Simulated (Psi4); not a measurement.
**VF5 (SMILES [F][V]([F])([F])([F])[F]) at HSE06/6-31G(d) (spherical functions)**

What is the energy change on altering one bond length of VF5 at HSE06/6-31G* (spherical functions)? 

The results are computed with Psi4 1.11.

6 further runs of the same task are left out: 5 that didn't finish, 1 set aside as unsound or not needed.

**1. The structure to begin with**

The species is VF5 (6 atoms), meant as a singlet with charge 0. SMILES: `[F][V]([F])([F])([F])[F]`. The coordinates come from a PBE0-D4/def2-TZVP relaxation.

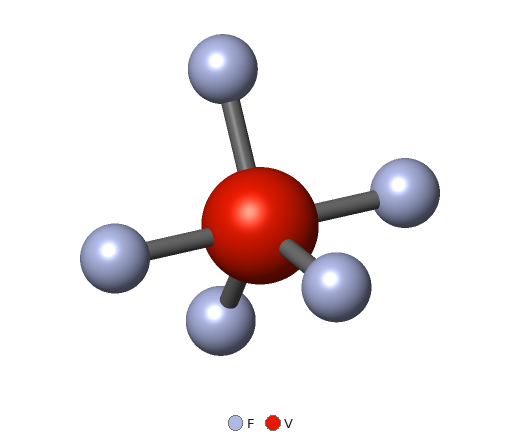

The structure, seen from a chosen angle (fluorine light blue, vanadium red).

**2. Energy and forces at HSE06/6-31G(d) (spherical functions)**

f5v.xyz

```xyz
6
F5V
F     -0.651080    -1.248720     1.012120
V     -0.000010     0.000020     0.000010
F      1.531430    -0.721120     0.095680
F     -1.071000    -0.444330    -1.236940
F      0.651240     1.248360    -1.012470
F     -0.460570     1.165790     1.141590
```

calc.py

```python
import psi4

psi4.set_memory('2200 MB')
psi4.set_num_threads(1)
psi4.core.set_output_file('psi4.out', False)

with open('f5v.xyz') as f:
    atoms = ''.join(f.readlines()[2:])
geom = psi4.geometry('0 1\n' + atoms + 'symmetry c1')

options = {'basis': '6-31G*', 'reference': 'rks', 'puream': True, 'e_convergence': 1e-09, 'd_convergence': 1e-08, 'scf_type': 'pk', 'dft_radial_points': 99, 'dft_spherical_points': 590}
psi4.set_options(options)

e, wfn = psi4.gradient('hse06', molecule=geom, return_wfn=True)
print('gradient / Eh bohr^-1')
print(e.np.round(6))
print(f'energy = {wfn.energy():.10f} Eh')
```

The run is started by

```sh
$ python calc.py
```

psi4.out (excerpt; [...] marks lines left out):

```text
[...]
  Running in c1 symmetry.
[...]
  Nuclear repulsion =  482.341107113990120
[...]
  Multiplicity = 1
[...]
  Nalpha       = 34
  Nbeta        = 34
[...]
    Number of basis functions: 104
[...]
   @RKS iter   1: -1442.36959476365746   -1.13265e+00   9.50081e-03 ADIIS/DIIS
[...]
   @RKS iter  13: -1442.69684502526843   -7.70797e-11   8.25582e-09 DIIS
[...]
    Orbital Energies [Eh]
    ---------------------
    Doubly Occupied:
       1A   -197.421592     2A    -24.826813     3A    -24.826765
       4A    -24.826751     5A    -24.794094     6A    -24.794090
       7A    -22.670855     8A    -19.136028     9A    -19.135707
      10A    -19.135706    11A     -2.903628    12A     -1.917331
      13A     -1.917329    14A     -1.913952    15A     -1.236436
      16A     -1.219342    17A     -1.219307    18A     -1.205999
      19A     -1.181976    20A     -0.551852    21A     -0.544569
      22A     -0.544551    23A     -0.532339    24A     -0.532334
      25A     -0.509313    26A     -0.482355    27A     -0.482347
      28A     -0.481951    29A     -0.463256    30A     -0.432856
      31A     -0.432791    32A     -0.432791    33A     -0.419266
      34A     -0.419230
[...]
  @RKS Final Energy: -1442.69684502526843
   => Energetics <=
    Nuclear Repulsion Energy =            482.3411071139901196
    One-Electron Energy =               -2949.9061908121261695
    Two-Electron Energy =                1099.2307879464140115
    DFT Exchange-Correlation Energy =     -74.3625492735466764
    Empirical Dispersion Energy =           0.0000000000000000
    VV10 Nonlocal Energy =                  0.0000000000000000
    Total Energy =                      -1442.6968450252684306
[...]
 Multipole Moments:
 ------------------------------------------------------------------------------------
     Multipole            Electronic (a.u.)      Nuclear  (a.u.)        Total (a.u.)
 ------------------------------------------------------------------------------------
 L = 1.  Multiply by 2.5417464519 to convert [e a0] to [Debye]
 Dipole X            :         -0.0000976            0.0000195           -0.0000781
 Dipole Y            :          0.0002191           -0.0000335            0.0001856
 Dipole Z            :          0.0001677           -0.0000195            0.0001482
 Magnitude           :                                                    0.0002500
[...]
  -Total Gradient:
     Atom            X                  Y                   Z
    ------   -----------------  -----------------  -----------------
       1       -0.003336989112    -0.006414791731     0.005185283598
       2       -0.000002592878     0.000008569715     0.000003917016
       3        0.005915994243    -0.002782711377     0.000373792761
       4       -0.004136633098    -0.001727998714    -0.004790732202
       5        0.003344511188     0.006395994629    -0.005200785739
       6       -0.001803103093     0.004557593635     0.004461581641
[...]
```

The script printed:

```text
gradient / Eh bohr^-1
[[-3.337e-03 -6.415e-03  5.185e-03]
 [-3.000e-06  9.000e-06  4.000e-06]
 [ 5.916e-03 -2.783e-03  3.740e-04]
 [-4.137e-03 -1.728e-03 -4.791e-03]
 [ 3.345e-03  6.396e-03 -5.201e-03]
 [-1.803e-03  4.558e-03  4.462e-03]]
energy = -1442.6968450253 Eh
```

Wall time 76 s (1 thread of AMD EPYC 7R43 (Zen 3), shared host); peak memory 0.97 GiB.

**3. The distorted shape**

job.in

```
memory 2200 mb

molecule {
  F     -1.110542    -1.032364     0.983417
  V     -0.459472     0.216376    -0.028693
  F      1.531430    -0.721120     0.095680
  F     -1.530462    -0.227974    -1.265643
  F      0.191778     1.464716    -1.041173
  F     -0.920032     1.382146     1.112887
  units angstrom
  symmetry c1
}

set basis 6-31G*
set reference rks
set puream true
set e_convergence 1e-09
set d_convergence 1e-08
set scf_type pk
set dft_radial_points 99
set dft_spherical_points 590

e_tot, wfn = gradient('hse06', return_wfn=True)
oeprop(wfn, 'MAYER_INDICES', 'QUADRUPOLE', 'MULLIKEN_CHARGES')
```

The run is started by

```sh
$ psi4 -n 1 job.in job.out
```

job.out (excerpt; [...] marks lines left out):

```text
[...]
  Running in c1 symmetry.
[...]
  Nuclear repulsion =  458.770774244144718
[...]
  Multiplicity = 1
[...]
  Nalpha       = 34
  Nbeta        = 34
[...]
    Number of basis functions: 104
[...]
   @RKS iter   1: -1442.20102757716313   -1.13131e+00   1.02326e-02 DIIS/ADIIS
[...]
   @RKS iter  17: -1442.62409327488194   -2.95586e-12   4.59837e-09 DIIS
[...]
  @RKS Final Energy: -1442.62409327488194
   => Energetics <=
    Nuclear Repulsion Energy =            458.7707742441447181
    One-Electron Energy =               -2902.3969638244593625
    Two-Electron Energy =                1075.2684414684308649
    DFT Exchange-Correlation Energy =     -74.2663451629982490
    Empirical Dispersion Energy =           0.0000000000000000
    VV10 Nonlocal Energy =                  0.0000000000000000
    Total Energy =                      -1442.6240932748819432
[...]
  -Total Gradient:
     Atom            X                  Y                   Z
    ------   -----------------  -----------------  -----------------
       1       -0.016144316940    -0.011265305292     0.011756806586
       2       -0.058240886203     0.027436286520    -0.003629558628
       3        0.084800063492    -0.039929757461     0.005299912212
       4       -0.007939527432    -0.005424297249    -0.011795778144
       5       -0.000348801719     0.019020642977    -0.012797846980
       6       -0.002042164702     0.010122743071     0.011171780685
[...]
 Multipole Moments:
 ------------------------------------------------------------------------------------
     Multipole            Electronic (a.u.)      Nuclear  (a.u.)        Total (a.u.)
 ------------------------------------------------------------------------------------
 L = 1.  Multiply by 2.5417464519 to convert [e a0] to [Debye]
 Dipole X            :         -0.8601595            0.1281278           -0.7320316
 Dipole Y            :          0.4052047           -0.0603584            0.3448463
 Dipole Z            :         -0.0535689            0.0079835           -0.0455854
 Magnitude           :                                                    0.8104735
 L = 2.  Multiply by 1.3450342976 to convert [e a0^2] to [Debye ang]
 Quadrupole XX       :       -230.1388194          197.4303488          -32.7084706
 Quadrupole XY       :         10.0181244           -9.2662947            0.7518297
[...]
```

Wall time 82 s (1 thread of AMD EPYC 7R43 (Zen 3), shared host); peak memory 0.96 GiB.

**4. Summary of results**

Level: HSE06/6-31G* (spherical functions).

| quantity | value |
| --- | --- |
| first shape: total energy | -1442.69685 Eh |
| first shape: dipole moment | 0.00 D |
| first shape: HOMO energy | -11.41 eV |
| first shape: LUMO energy | -5.79 eV |
| first shape: HOMO–LUMO gap | 5.62 eV |
| first shape: largest force on an atom | 0.458 eV/Å |
| distorted shape: total energy | -1442.62409 Eh |
| distorted shape: dipole moment | 2.06 D |
| distorted shape: HOMO energy | -9.86 eV |
| distorted shape: LUMO energy | -6.59 eV |
| distorted shape: HOMO–LUMO gap | 3.27 eV |
| distorted shape: largest force on an atom | 4.828 eV/Å |
| energy change with the V2–F3 bond stretched from 1.695 to 2.204 Å | 1.980 eV |

With the V2–F3 bond stretched from 1.695 to 2.204 Å the energy rises by 1.98 eV (46 kcal/mol). The first shape isn't relaxed at this level, so the change isn't measured from a minimum. The largest force (first shape) is 0.46 eV/Å: the shape isn't a stationary point for this species at this level.
